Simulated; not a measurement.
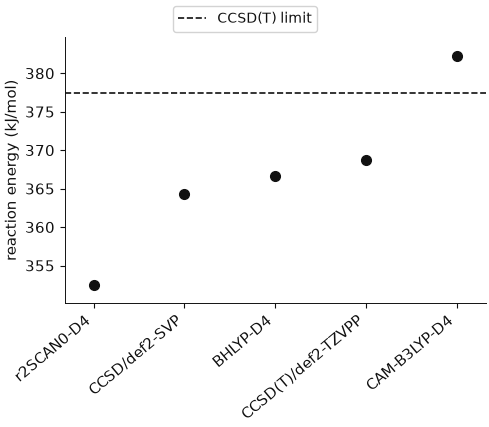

Electronic reaction energy of CH₆ClNOSi (CO[SiH](N)Cl) → CH₂ ([CH2]) [triplet] + SiNH₄OCl (N[SiH](O)Cl) (SMILES in brackets) at several levels (functionals in def2-TZVPP unless a basis is named), isolated molecules at PBE0-D4 triple-zeta geometries, minima by their frequencies, no zero-point or thermal terms. The line is frozen-core CCSD(T) at the basis limit (MP2 extrapolated from triple and quadruple zeta, plus CCSD(T) less MP2 in a smaller set). The distance of CCSD/def2-SVP and CCSD(T)/def2-TZVPP to the limit includes basis error. The limit lies 8.8 kJ/mol from CCSD(T)/def2-TZVPP, so the line itself is uncertain by a part of that.

### Which level comes closest to the line (CCSD(T) limit), and which misses most?

Closest CAM-B3LYP-D4 (382.3 kJ/mol), against 377.5 kJ/mol; farthest r2SCAN0-D4 (352.5 kJ/mol).

### Give the values.

```csv
level,kJ/mol,less CCSD(T) limit
r2SCAN0-D4,352.5,−25.0
CCSD/def2-SVP,364.3,−13.2
BHLYP-D4,366.6,−10.8
CCSD(T)/def2-TZVPP,368.7,−8.8
CAM-B3LYP-D4,382.3,4.8
CCSD(T) limit,377.5,0.0
```

Known limits of this run: one conformer of each flexible molecule; other spin states of the triplet species weren't compared here.
